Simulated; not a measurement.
# Si2NH6Cl: geometry relaxation (part 1 of 2)

- system: Si2NH6Cl, SMILES N[SiH]([SiH3])Cl
- method: HF/STO-3G, RHF

The geometry comes from this level: PBE0-D4/def2-TZVP. Figures and captions count atoms from 1; the log counts them from 0 in places.

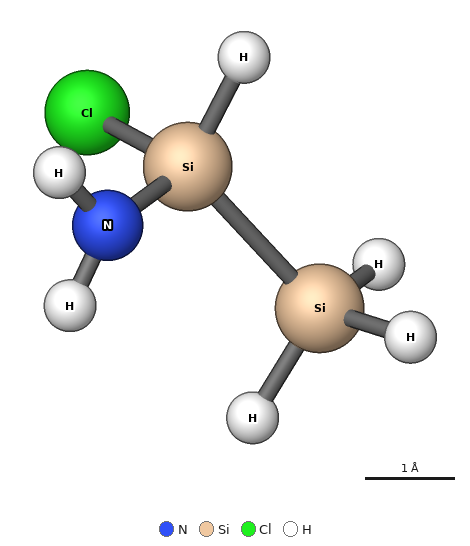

Fig. 1: The starting structure (ball-and-stick view, seen at a tilt).

Input file
```yaml
crystal:
  periodic: [false, false, false]
  atoms:
    - {symbol: N, position_ang: [-0.500400, 1.640400, -0.476600]}
    - {symbol: Si, position_ang: [-0.088700, 0.024400, -0.834700]}
    - {symbol: Si, position_ang: [0.678000, -1.030800, 1.103600]}
    - {symbol: Cl, position_ang: [-1.669600, -1.135800, -1.538400]}
    - {symbol: H, position_ang: [-1.066800, 1.857300, 0.327900]}
    - {symbol: H, position_ang: [-0.657600, 2.302300, -1.220500]}
    - {symbol: H, position_ang: [0.889100, 0.060000, -1.948200]}
    - {symbol: H, position_ang: [0.872200, -2.482600, 0.855100]}
    - {symbol: H, position_ang: [-0.336100, -0.853800, 2.179500]}
    - {symbol: H, position_ang: [1.962900, -0.432600, 1.555400]}
basis:
  gaussian:
    orbitals: STO-3G
hamiltonian:
  xc: hf
relax:
  f_tol: 0.002
output:
  orbitals: {seedname: orbitals}
```

Run as:
```bash
dft run in.yaml --threads 1 --pin off --max-ram 3480MiB --events-out events.jsonl --progress --plain --runs-dir runs
```

What the program printed
```
The last accepted step is kept in runs//last_step.txt (removed where the run ends without a failure and the disk answers)
Functional definition: HF
  name "HF"
  exchange = exact_x
  correlation = 0
493 factors; integrals over basis functions are off by at most 9.3e-6 eV
mean field evaluation 1: about -29471.1814 eV, gradient 1.9e1 eV
mean field evaluation 2: about -29471.2384 eV, gradient 1.9e1 eV
mean field evaluation 4: about -29472.7418 eV, gradient 1.1e0 eV
mean field evaluation 8: about -29472.7487 eV, gradient 1.4e-2 eV
mean field -29472.74874147 eV, -1083.1035389024 hartree, gradient 4.9e-5 eV, S^2 0.000000; 0 other end points of the search recorded, 0 dependent functions left out
the calculation of the forces begins
reference -29472.74874147 eV, -1083.1035389024 hartree; 29, 29 occupied and 9, 9 virtual orbitals, 493 factors
relax step   1: F+E_penalty+E_count = -29472.74874147 eV  Δ(F+E_penalty+E_count) = +0.000e0 eV  max|allowed force component| = 2.336e0 eV/Å  Δτ_max = 0.0000 Å  (26 SCF iters, accepted)
these checks for a lower state are left out or cut short: starts, cluster_reference, orbital_swaps, neighbouring_geometries, increment
493 factors; integrals over basis functions are off by at most 1.0e-5 eV
mean field evaluation 16: about -29473.0322 eV, gradient 1.1e-4 eV
mean field -29473.03224592 eV, -1083.1139574987 hartree, gradient 2.0e-5 eV, S^2 0.000000; 0 other end points of the search recorded, 0 dependent functions left out
the calculation of the forces begins
reference -29473.03224592 eV, -1083.1139574987 hartree; 29, 29 occupied and 9, 9 virtual orbitals, 493 factors
relax step   2: F+E_penalty+E_count = -29473.03224592 eV  Δ(F+E_penalty+E_count) = -2.835e-1 eV  max|allowed force component| = 1.151e0 eV/Å  Δτ_max = 0.1339 Å  (28 SCF iters, accepted)
these checks for a lower state are left out or cut short: starts, cluster_reference, orbital_swaps, neighbouring_geometries, increment
493 factors; integrals over basis functions are off by at most 9.6e-6 eV
mean field -29473.07265491 eV, -1083.1154425017 hartree, gradient 7.9e-6 eV, S^2 0.000000; 0 other end points of the search recorded, 0 dependent functions left out
the calculation of the forces begins
reference -29473.07265491 eV, -1083.1154425017 hartree; 29, 29 occupied and 9, 9 virtual orbitals, 493 factors
relax step   3: F+E_penalty+E_count = -29473.07265491 eV  Δ(F+E_penalty+E_count) = -4.041e-2 eV  max|allowed force component| = 1.792e-1 eV/Å  Δτ_max = 0.0711 Å  (22 SCF iters, accepted)
these checks for a lower state are left out or cut short: starts, cluster_reference, orbital_swaps, neighbouring_geometries, increment
493 factors; integrals over basis functions are off by at most 9.9e-6 eV
mean field evaluation 32: about -29473.0835 eV, gradient 6.1e-6 eV
mean field -29473.08345564 eV, -1083.1158394213 hartree, gradient 6.1e-6 eV, S^2 0.000000; 0 other end points of the search recorded, 0 dependent functions left out
the calculation of the forces begins
reference -29473.08345564 eV, -1083.1158394213 hartree; 29, 29 occupied and 9, 9 virtual orbitals, 493 factors
relax step   4: F+E_penalty+E_count = -29473.08345564 eV  Δ(F+E_penalty+E_count) = -1.080e-2 eV  max|allowed force component| = 1.809e-1 eV/Å  Δτ_max = 0.0399 Å  (22 SCF iters, accepted)
these checks for a lower state are left out or cut short: starts, cluster_reference, orbital_swaps, neighbouring_geometries, increment
493 factors; integrals over basis functions are off by at most 1.1e-5 eV
mean field -29473.08766722 eV, -1083.1159941939 hartree, gradient 6.0e-6 eV, S^2 0.000000; 0 other end points of the search recorded, 0 dependent functions left out
the calculation of the forces begins
reference -29473.08766722 eV, -1083.1159941939 hartree; 29, 29 occupied and 9, 9 virtual orbitals, 493 factors
relax step   5: F+E_penalty+E_count = -29473.08766722 eV  Δ(F+E_penalty+E_count) = -4.212e-3 eV  max|allowed force component| = 1.275e-1 eV/Å  Δτ_max = 0.0255 Å  (22 SCF iters, accepted)
these checks for a lower state are left out or cut short: starts, cluster_reference, orbital_swaps, neighbouring_geometries, increment
493 factors; integrals over basis functions are off by at most 1.1e-5 eV
mean field -29473.08808601 eV, -1083.1160095843 hartree, gradient 6.6e-6 eV, S^2 0.000000; 0 other end points of the search recorded, 0 dependent functions left out
the calculation of the forces begins
reference -29473.08808601 eV, -1083.1160095843 hartree; 29, 29 occupied and 9, 9 virtual orbitals, 493 factors
relax step   6: F+E_penalty+E_count = -29473.08808601 eV  Δ(F+E_penalty+E_count) = -4.188e-4 eV  max|allowed force component| = 7.355e-2 eV/Å  Δτ_max = 0.0378 Å  (22 SCF iters, accepted)
these checks for a lower state are left out or cut short: starts, cluster_reference, orbital_swaps, neighbouring_geometries, increment
493 factors; integrals over basis functions are off by at most 1.1e-5 eV
mean field -29473.08875963 eV, -1083.1160343392 hartree, gradient 6.1e-6 eV, S^2 0.000000; 0 other end points of the search recorded, 0 dependent functions left out
the calculation of the forces begins
reference -29473.08875963 eV, -1083.1160343392 hartree; 29, 29 occupied and 9, 9 virtual orbitals, 493 factors
relax step   7: F+E_penalty+E_count = -29473.08875963 eV  Δ(F+E_penalty+E_count) = -6.736e-4 eV  max|allowed force component| = 1.516e-2 eV/Å  Δτ_max = 0.0241 Å  (22 SCF iters, accepted)
these checks for a lower state are left out or cut short: starts, cluster_reference, orbital_swaps, neighbouring_geometries, increment
493 factors; integrals over basis functions are off by at most 1.2e-5 eV
mean field -29473.08881380 eV, -1083.1160363301 hartree, gradient 6.2e-6 eV, S^2 0.000000; 0 other end points of the search recorded, 0 dependent functions left out
the calculation of the forces begins
reference -29473.08881380 eV, -1083.1160363301 hartree; 29, 29 occupied and 9, 9 virtual orbitals, 493 factors
relax step   8: F+E_penalty+E_count = -29473.08881380 eV  Δ(F+E_penalty+E_count) = -5.417e-5 eV  max|allowed force component| = 1.330e-2 eV/Å  Δτ_max = 0.0108 Å  (24 SCF iters, accepted)
these checks for a lower state are left out or cut short: starts, cluster_reference, orbital_swaps, neighbouring_geometries, increment
493 factors; integrals over basis functions are off by at most 1.2e-5 eV
mean field evaluation 64: about -29473.0888 eV, gradient 3.9e-5 eV
mean field -29473.08882873 eV, -1083.1160368788 hartree, gradient 6.2e-6 eV, S^2 0.000000; 0 other end points of the search recorded, 0 dependent functions left out
the calculation of the forces begins
reference -29473.08882873 eV, -1083.1160368788 hartree; 29, 29 occupied and 9, 9 virtual orbitals, 493 factors
relax step   9: F+E_penalty+E_count = -29473.08882873 eV  Δ(F+E_penalty+E_count) = -1.493e-5 eV  max|allowed force component| = 2.068e-3 eV/Å  Δτ_max = 0.0060 Å  (23 SCF iters, accepted)
these checks for a lower state are left out or cut short: starts, cluster_reference, orbital_swaps, neighbouring_geometries, increment
493 factors; integrals over basis functions are off by at most 1.2e-5 eV
mean field -29473.08883051 eV, -1083.1160369441 hartree, gradient 6.2e-6 eV, S^2 0.000000; 0 other end points of the search recorded, 0 dependent functions left out
the calculation of the forces begins
reference -29473.08883051 eV, -1083.1160369441 hartree; 29, 29 occupied and 9, 9 virtual orbitals, 493 factors
relax step  10: F+E_penalty+E_count = -29473.08883051 eV  Δ(F+E_penalty+E_count) = -1.776e-6 eV  max|allowed force component| = 4.873e-4 eV/Å  Δτ_max = 0.0011 Å  (25 SCF iters, accepted)
these checks for a lower state are left out or cut short: starts, cluster_reference, orbital_swaps, neighbouring_geometries, increment
493 factors; integrals over basis functions are off by at most 1.2e-5 eV
mean field -29473.08883117 eV, -1083.1160369685 hartree, gradient 6.2e-6 eV, S^2 0.000000; 0 other end points of the search recorded, 0 dependent functions left out
the calculation of the forces begins
reference -29473.08883117 eV, -1083.1160369685 hartree; 29, 29 occupied and 9, 9 virtual orbitals, 493 factors
relax step  11: F+E_penalty+E_count = -29473.08883117 eV  Δ(F+E_penalty+E_count) = -6.649e-7 eV  max|allowed force component| = 1.005e-3 eV/Å  Δτ_max = 0.0021 Å  (25 SCF iters, accepted)
493 factors; integrals over basis functions are off by at most 1.2e-5 eV
mean field evaluation 96: about -29473.0888 eV, gradient 1.5e-2 eV
```

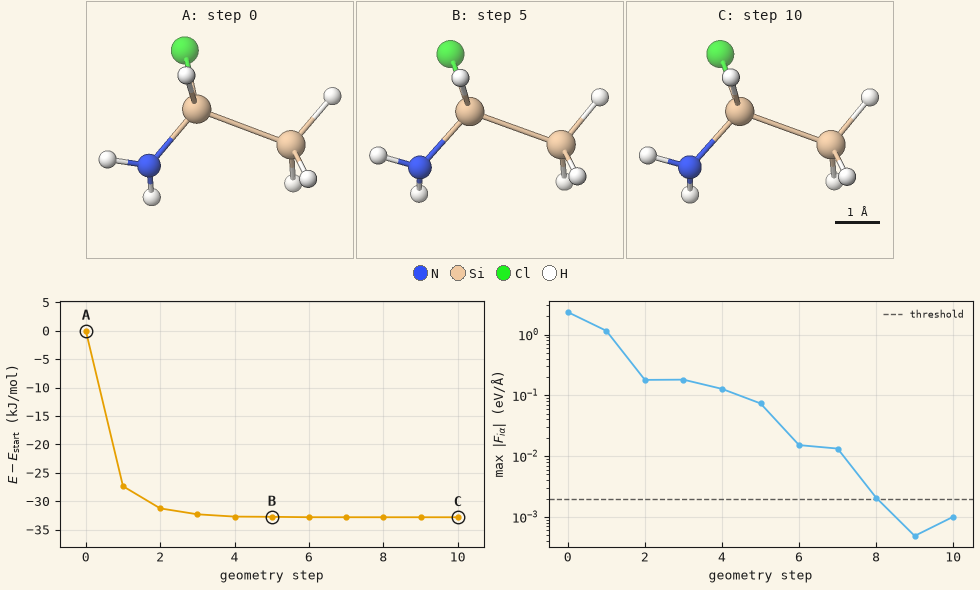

Fig. 2: Frames of the relaxation (ball-and-stick view, seen on its broad side) above the curves, on which the letters mark them (the first geometry is step 0 here and step 1 in the log).

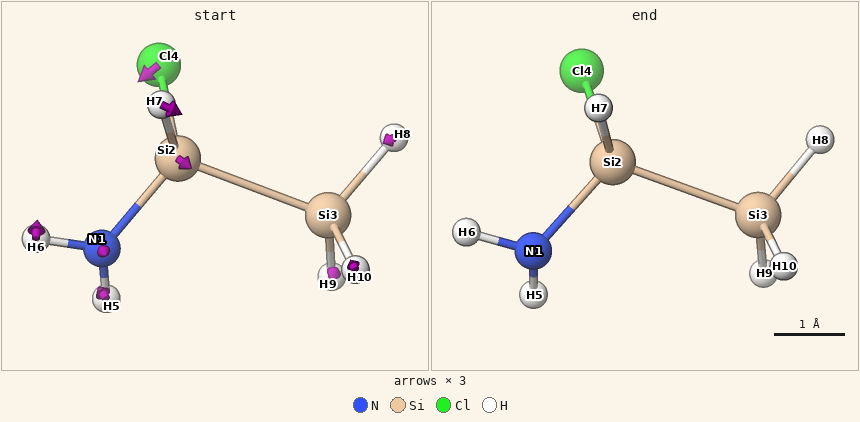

Fig. 3: Before (left) and after (right) the relaxation, at one scale (ball-and-stick view, seen on its broad side). The pink arrows give the displacements, magnified 3 times. The energy falls by 32.8 kJ/mol in 10 geometry steps. Largest force component: 2.3 eV/Å at the start, 0.001 eV/Å at the end. The largest move after the best rigid fit is that of Cl4, 0.13 Å. Largest moves by element: Cl 0.13 Å, H 0.12 Å, Si 0.09 Å, N 0.07 Å. Among the contacts that change: Si2–Si3 2.336 → 2.256 Å, Si3–H10 1.488 → 1.423 Å, Si2–H7 1.482 → 1.425 Å, Si2–Cl4 2.083 → 2.115 Å. Among the angles that change: N1–Si2–Cl4 114.5° → 109.8°, Si2–N1–H5 120.5° → 116.4°, H5–N1–H6 111.1° → 107.5°. (Atoms are counted from 1 in the order of the input.)

```
mean field -29473.08883117 eV, -1083.1160369685 hartree, gradient 6.2e-6 eV, S^2 0.000000; 1 other end points of the search recorded, 0 dependent functions left out
the calculation of the forces begins
reference -29473.08883117 eV, -1083.1160369685 hartree; 29, 29 occupied and 9, 9 virtual orbitals, 493 factors
Total energy: -29473.08883117 eV, -1083.1160369685 hartree
Atom 0 at    -0.440782     1.666129    -0.455106 Å, force    -0.000705    -0.000692     0.001005 eV/Å
Atom 1 at    -0.028146     0.018687    -0.765508 Å, force     0.000590     0.000807     0.000132 eV/Å
Atom 2 at     0.683155    -1.031476     1.100491 Å, force    -0.000859     0.000025     0.000285 eV/Å
Atom 3 at    -1.709813    -1.008483    -1.533773 Å, force    -0.000323    -0.000256    -0.000121 eV/Å
Atom 4 at    -1.134739     1.829758     0.275604 Å, force     0.000561     0.000506    -0.000325 eV/Å
Atom 5 at    -0.715117     2.218596    -1.268901 Å, force     0.000166    -0.000330    -0.000347 eV/Å
Atom 6 at     0.905804     0.010040    -1.842100 Å, force     0.000078     0.000089    -0.000227 eV/Å
Atom 7 at     0.880497    -2.414279     0.834157 Å, force     0.000177    -0.000247     0.000023 eV/Å
Atom 8 at    -0.274318    -0.883061     2.141639 Å, force     0.000274    -0.000141    -0.000203 eV/Å
Atom 9 at     1.916460    -0.457111     1.516597 Å, force     0.000041     0.000238    -0.000222 eV/Å
Dipole moment:     0.361855     0.249750     0.292215 e Å
```

Cost: the run behind this (10 atoms in its input) took 20 s of wall time on one thread of Intel Xeon Platinum 8259CL (Skylake/Cascade Lake). The host was shared, and the program was a development build.
